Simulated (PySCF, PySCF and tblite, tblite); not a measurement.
# 3-chloro-2-methylaniline (C₇H₈ClN): a path driven as rotation about a bond, and NMR exchange

Aim: the barrier and rate of rotation about a bond in 3-chloro-2-methylaniline (C₇H₈ClN) (`Cc1c(N)cccc1Cl`), and what it does to NMR lines.

Computed with tblite 0.8.0 (tight binding) and PySCF 2.14.0 (DFT, with response routines of our own); each step states its level. Atoms count from 0 throughout.

## 1. The starting structure

17 atoms, charge 0, multiplicity 1; geometry from: force field or distance geometry start.

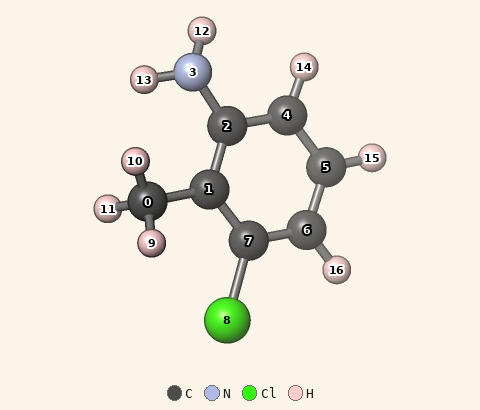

The starting geometry (carbon dark grey, nitrogen light blue, chlorine green, hydrogen pink), atoms numbered.

## 2. GFN2-xTB relaxation, start minimum

What the job is given:

```
{"job": {"xc": "GFN2-xTB", "basis": "xTB", "kind": "relax"}, "charge": 0, "multiplicity": 1}
C      1.137200    -1.895200    -0.171000
C      0.272000    -0.656000    -0.008700
C     -0.504200    -0.485200     1.160200
N     -0.460600    -1.367900     2.232100
C     -1.218800     0.718600     1.335700
C     -1.258100     1.685800     0.322700
C     -0.554100     1.476300    -0.860100
C      0.211200     0.316200    -1.014100
Cl     1.046100     0.124900    -2.522500
H      2.028400    -1.687100    -0.746700
H      1.486300    -2.276100     0.788300
H      0.549400    -2.680500    -0.668500
H     -1.259000    -1.301700     2.879600
H     -0.279200    -2.339200     1.971600
H     -1.761400     0.916300     2.255300
H     -1.825100     2.602000     0.480200
H     -0.592000     2.224100    -1.641200
```

Run with:

```
$ OMP_NUM_THREADS=1 python ens_run.py task.json out
```

One launch serves the whole session.

Output:

```text
step      E/eV     max force
  0    -722.03779    1.054
  1    -722.08385    0.610
  2    -722.10541    0.489
  3    -722.12221    0.275
  4    -722.12650    0.184
  5    -722.13211    0.156
  6    -722.13407    0.183
  7    -722.13619    0.144
  8    -722.13719    0.069
  9    -722.13783    0.065
 10    -722.13836    0.060
 11    -722.13893    0.070
 12    -722.13936    0.047
 13    -722.13965    0.041
 14    -722.13993    0.041
 15    -722.14034    0.053
 16    -722.14086    0.059
 17    -722.14133    0.050
 18    -722.14165    0.040
 19    -722.14192    0.037
 20    -722.14220    0.047
 21    -722.14252    0.056
 22    -722.14285    0.053
 23    -722.14322    0.045
 24    -722.14365    0.063
 25    -722.14409    0.069
 26    -722.14450    0.056
 27    -722.14493    0.061
 28    -722.14544    0.063
 29    -722.14602    0.054
 30    -722.14654    0.042
 31    -722.14693    0.046
 32    -722.14729    0.056
 33    -722.14775    0.061
 34    -722.14824    0.052
 35    -722.14859    0.038
 36    -722.14885    0.042
 37    -722.14917    0.044
 38    -722.14958    0.061
 39    -722.15009    0.062
 40    -722.15076    0.063
 41    -722.15153    0.063
 42    -722.15256    0.097
 43    -722.15408    0.119
 44    -722.15561    0.131
 45    -722.15420    0.241
 46    -722.15706    0.071
 47    -722.15748    0.063
 48    -722.15826    0.052
 49    -722.15848    0.039
 50    -722.15877    0.026
 51    -722.15886    0.024
 52    -722.15901    0.022
 53    -722.15911    0.026
 54    -722.15923    0.027
 55    -722.15936    0.027
 56    -722.15949    0.030
 57    -722.15961    0.028
 58    -722.15973    0.024
 59    -722.15983    0.025
 60    -722.15992    0.020
 61    -722.15998    0.020
 62    -722.16002    0.023
 63    -722.16005    0.016
 64    -722.16011    0.013
 65    -722.16013    0.010
 66    -722.16015    0.007
 67    -722.16015    0.007
 68    -722.16016    0.006
 69    -722.16017    0.005
 70    -722.16018    0.005
 71    -722.16018    0.004
 72    -722.16019    0.004
 73    -722.16019    0.004
 74    -722.16019    0.004
 75    -722.16020    0.003
 76    -722.16020    0.002
```

Gain 0.122 eV; displacement 0.20 Å root mean square.

## 3. Relaxed scan, rotation

What the job is given:

```
{"job": {"xc": "GFN2-xTB", "basis": "xTB", "coordinate": [["t", [1, 2, 3, 12], 0.25], ["t", [1, 2, 3, 13], 0.25], ["t", [4, 2, 3, 12], 0.25], ["t", [4, 2, 3, 13], 0.25]], "kind": "drive"}, "charge": 0, "multiplicity": 1}
C      1.095707    -1.892739    -0.153403
C      0.270573    -0.648661    -0.006458
C     -0.510858    -0.463421     1.148011
N     -0.480674    -1.398597     2.162917
C     -1.263030     0.700366     1.301019
C     -1.255937     1.676861     0.326287
C     -0.505098     1.506944    -0.821868
C      0.244050     0.349837    -0.969411
Cl     1.168454     0.182372    -2.429340
H      1.700473    -1.846836    -1.053458
H      1.757244    -2.008432     0.704561
H      0.456608    -2.775208    -0.218972
H     -1.220292    -1.325069     2.842768
H     -0.248275    -2.342433     1.902621
H     -1.852905     0.829509     2.197020
H     -1.842232     2.573456     0.456318
H     -0.495774     2.257256    -1.595708
```

Output:

```text
point  coordinate     E/eV
  0     10.300     -722.13776
  1     25.000     -722.07728
  2     39.900     -721.99684
  3     55.100     -721.91651
  4     70.300     -721.85672
  5     85.600     -721.82841
  6    100.900     -721.83607
  7    116.200     -721.87961
  8    131.400     -721.95251
  9    146.400     -722.03678
 10    161.200     -722.10960
 11    175.900     -722.15133
```

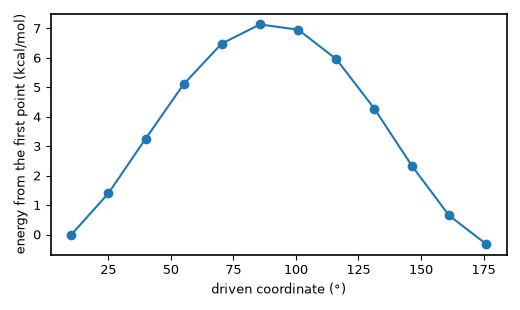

Energy along the scan.

## 4. Nudged elastic band, leg 1

Changed since step 3:

```diff
@@ -1,2 +1,2 @@
-{"job": {"xc": "GFN2-xTB", "basis": "xTB", "coordinate": [["t", [1, 2, 3, 12], 0.25], ["t", [1, 2, 3, 13], 0.25], ["t", [4, 2, 3, 12], 0.25], ["t", [4, 2, 3, 13], 0.25]], "kind": "drive"}, "charge": 0, "multiplicity": 1}
+{"job": {"xc": "GFN2-xTB", "basis": "xTB", "kind": "neb"}, "charge": 0, "multiplicity": 1}
 C      1.095707    -1.892739    -0.153403
```

Output:

```text
image   E - E0 / eV
  0       0.0000
  1       0.1067
  2       0.2728
  3       0.3328
  4       0.2359
  5       0.0654
  6      -0.0000
```

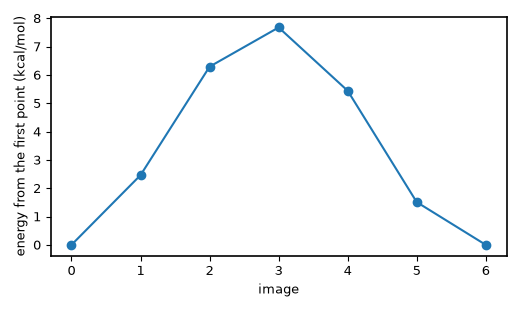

Energy along the band.

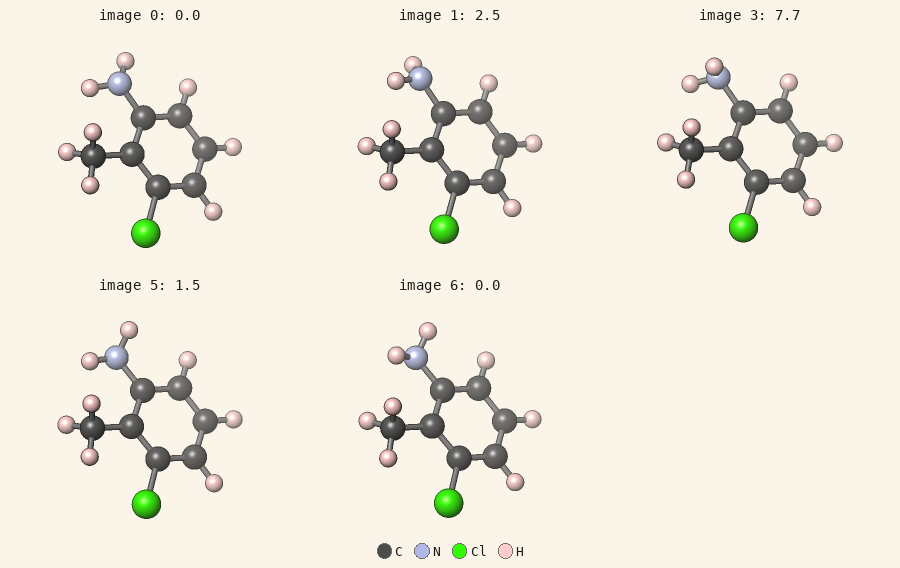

Images along the band, with energies in kcal/mol.

## 5. Saddle search, leg 1

What the job is given:

```
{"job": {"xc": "GFN2-xTB", "basis": "xTB", "kind": "saddle"}, "charge": 0, "multiplicity": 1}
C      1.138611    -1.660652    -0.472016
C      0.371391    -0.380632    -0.334445
C     -0.387621    -0.146646     0.821429
N     -0.499991    -1.117538     1.860017
C     -1.068398     1.050358     0.989042
C     -1.032312     2.020063     0.003911
C     -0.310903     1.799099    -1.153478
C      0.386289     0.611661    -1.307430
Cl     1.299776     0.401215    -2.769848
H      1.670056    -1.694869    -1.417552
H      1.865103    -1.752280     0.336915
H      0.467167    -2.518439    -0.418555
H     -0.826832    -2.001521     1.479879
H      0.404258    -1.296971     2.286456
H     -1.628277     1.198384     1.897925
H     -1.569101     2.947223     0.133040
H     -0.279216     2.541546    -1.935289
```

Output:

```text
step      E/eV     max force
  0    -721.82738   0.0372
  1    -721.82795   0.0808
  2    -721.82784   0.0168
  3    -721.82811   0.0149
  4    -721.82812   0.0062
  5    -721.82812   0.0010
lowest wavenumbers (cm-1): -283.7 93.9 117.8 202.8 243.4 259.3
```

Point group Cs; 1 imaginary mode, 284i cm⁻¹, carried by H12, H13. Steps downhill from it reached both ends.

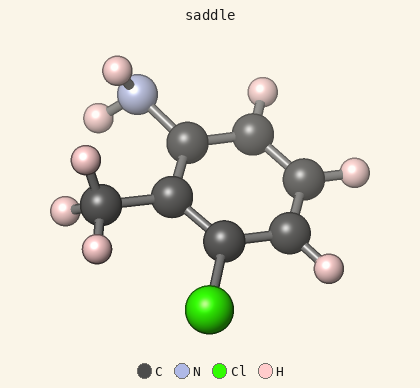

The saddle point.

## 6. Saddle search, other pyramid

What the job is given:

```
{"job": {"xc": "GFN2-xTB", "basis": "xTB", "kind": "saddle"}, "charge": 0, "multiplicity": 1}
C      1.129249    -1.665548    -0.476379
C      0.378823    -0.376535    -0.330607
C     -0.382019    -0.143206     0.824431
N     -0.467799    -1.100555     1.878409
C     -1.084628     1.042284     0.980250
C     -1.045167     2.013608    -0.002683
C     -0.301501     1.804326    -1.148762
C      0.398990     0.618507    -1.300662
Cl     1.316436     0.409931    -2.761119
H      1.665526    -1.698358    -1.419221
H      1.848968    -1.780953     0.335394
H      0.442255    -2.512269    -0.439226
H     -0.133415    -0.700014     2.750420
H     -1.434192    -1.374938     2.031442
H     -1.657461     1.182786     1.882681
H     -1.592590     2.935250     0.120612
H     -0.260013     2.551996    -1.925182
```

Output:

```text
step      E/eV     max force
  0    -721.77315   0.6431
  1    -721.81789   0.0577
  2    -721.81855   0.0088
  3    -721.81862   0.0354
  4    -721.81863   0.0030
  5    -721.69536   1.5719
  6    -721.81721   0.3813
  7    -721.82248   0.0724
  8    -721.82355   0.0331
  9    -721.82480   0.1877
 10    -721.82458   0.0297
 11    -721.82665   0.0434
 12    -721.82856   0.0982
 13    -721.82758   0.0192
 14    -721.82883   0.0300
 15    -721.83014   0.0354
 16    -721.83154   0.0250
 17    -721.83345   0.0522
 18    -721.83234   0.0180
 19    -721.83346   0.0233
 20    -721.83460   0.0255
 21    -721.83577   0.0205
 22    -721.83737   0.0347
 23    -721.83897   0.0416
 24    -721.84055   0.0429
 25    -721.84210   0.0428
 26    -721.84414   0.0424
 27    -721.84609   0.1197
 28    -721.84525   0.0205
 29    -721.84654   0.0397
 30    -721.84765   0.0485
 31    -721.84865   0.0283
 32    -721.84932   0.0781
 33    -721.84910   0.0117
 34    -721.84952   0.0250
 35    -721.84978   0.0305
 36    -721.84990   0.0075
 37    -721.84991   0.0024
lowest wavenumbers (cm-1): -321.3 114.8 131.7 202.4 223.5 255.0
```

Point group Cs; 1 imaginary mode, 321i cm⁻¹, carried by H12, H13. Steps downhill from it reached both ends.

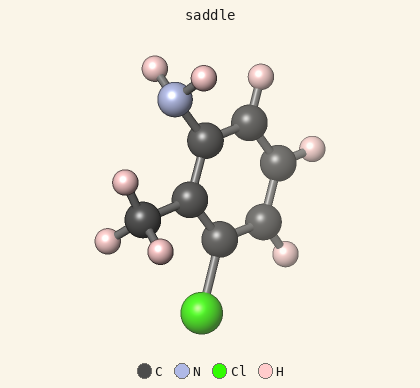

The saddle point.

## 7. Shieldings, start: PBE0/pcSseg-1 in dichloromethane

What the job is given:

```
{"job": {"kind": "nmr", "xc": "PBE0", "basis": "pcSseg-1", "solvent": "dichloromethane", "pop": false}, "charge": 0, "multiplicity": 1}
C      1.095707    -1.892739    -0.153403
C      0.270573    -0.648661    -0.006458
C     -0.510858    -0.463421     1.148011
N     -0.480674    -1.398597     2.162917
C     -1.263030     0.700366     1.301019
C     -1.255937     1.676861     0.326287
C     -0.505098     1.506944    -0.821868
C      0.244050     0.349837    -0.969411
Cl     1.168454     0.182372    -2.429340
H      1.700473    -1.846836    -1.053458
H      1.757244    -2.008432     0.704561
H      0.456608    -2.775208    -0.218972
H     -1.220292    -1.325069     2.842768
H     -0.248275    -2.342433     1.902621
H     -1.852905     0.829509     2.197020
H     -1.842232     2.573456     0.456318
H     -0.495774     2.257256    -1.595708
```

Output:

```text
coarse grid: 15248 points
cycle   1  E = -785.8343417746  dE =  1.583e+00  |g| = 4.360e-01  |ddm| = 4.263e+00
cycle   2  E = -785.8284754827  dE =  5.866e-03  |g| = 4.788e-01  |ddm| = 8.408e-01
cycle   3  E = -785.8816071862  dE = -5.313e-02  |g| = 8.253e-02  |ddm| = 4.318e-01
cycle   4  E = -785.8831453199  dE = -1.538e-03  |g| = 3.468e-02  |ddm| = 1.358e-01
cycle   5  E = -785.8834475227  dE = -3.022e-04  |g| = 9.577e-03  |ddm| = 5.094e-02
cycle   6  E = -785.8834681889  dE = -2.067e-05  |g| = 1.862e-03  |ddm| = 1.072e-02
cycle   7  E = -785.8834688621  dE = -6.732e-07  |g| = 8.667e-04  |ddm| = 2.620e-03
final grid: 144176 points
cycle   8  E = -785.9333201736  dE = -4.865e-05  |g| = 8.416e-03  |ddm| = 5.779e-02
cycle   9  E = -785.9333188999  dE =  1.274e-06  |g| = 8.694e-03  |ddm| = 1.872e-02
cycle  10  E = -785.9333373587  dE = -1.846e-05  |g| = 1.008e-03  |ddm| = 9.665e-03
cycle  11  E = -785.9333375513  dE = -1.926e-07  |g| = 3.483e-04  |ddm| = 1.288e-03
cycle  12  E = -785.9333375815  dE = -3.022e-08  |g| = 8.470e-05  |ddm| = 3.899e-04
cycle  13  E = -785.9333375832  dE = -1.625e-09  |g| = 2.372e-05  |ddm| = 1.107e-04
cycle  14  E = -785.9333375833  dE = -1.251e-10  |g| = 8.159e-06  |ddm| = 2.536e-05
converged SCF energy = -785.9333375833

GIAO shielding tensors (ppm)
atom      isotropic    diamagn.    paramagn.     s11        s22        s33       span
  0 C      171.701     244.196     -72.495    161.491    169.340    184.271     22.780
  1 C       63.790     257.510    -193.720     -7.982     37.050    162.304    170.286
  2 C       33.802     251.368    -217.566    -53.071      6.044    148.431    201.502
  3 N      188.735     317.662    -128.927    156.691    180.781    228.733     72.042
  4 C       70.445     253.618    -183.172    -15.935     63.205    164.065    180.000
  5 C       53.836     254.886    -201.050    -54.513     40.559    175.462    229.975
  6 C       64.643     249.905    -185.262    -27.026     64.527    156.429    183.454
  7 C       43.112     253.739    -210.626    -50.716     70.806    109.247    159.963
  8 Cl     746.098    1148.038    -401.939    585.290    672.084    980.921    395.631
  9 H       28.490      29.539      -1.050     21.230     30.434     33.804     12.574
 10 H       29.715      28.700       1.015     24.861     28.046     36.237     11.376
 11 H       29.710      28.394       1.317     25.036     27.454     36.641     11.604
 12 H       27.545      30.210      -2.665     20.237     25.929     36.469     16.231
 13 H       27.839      32.146      -4.307     19.835     28.522     35.161     15.326
 14 H       24.802      31.501      -6.699     20.720     25.403     28.283      7.563
 15 H       24.276      29.948      -5.671     20.858     25.524     26.446      5.588
 16 H       24.668      31.254      -6.586     20.011     24.904     29.088      9.077
```

It took 32 s on 1 thread of Arm Neoverse V1, shared host; peak memory 1.1 GiB.

This run: HOMO -6.06 eV, LUMO -0.20 eV; dipole 4.02 D.

[end of part 1 of 2]
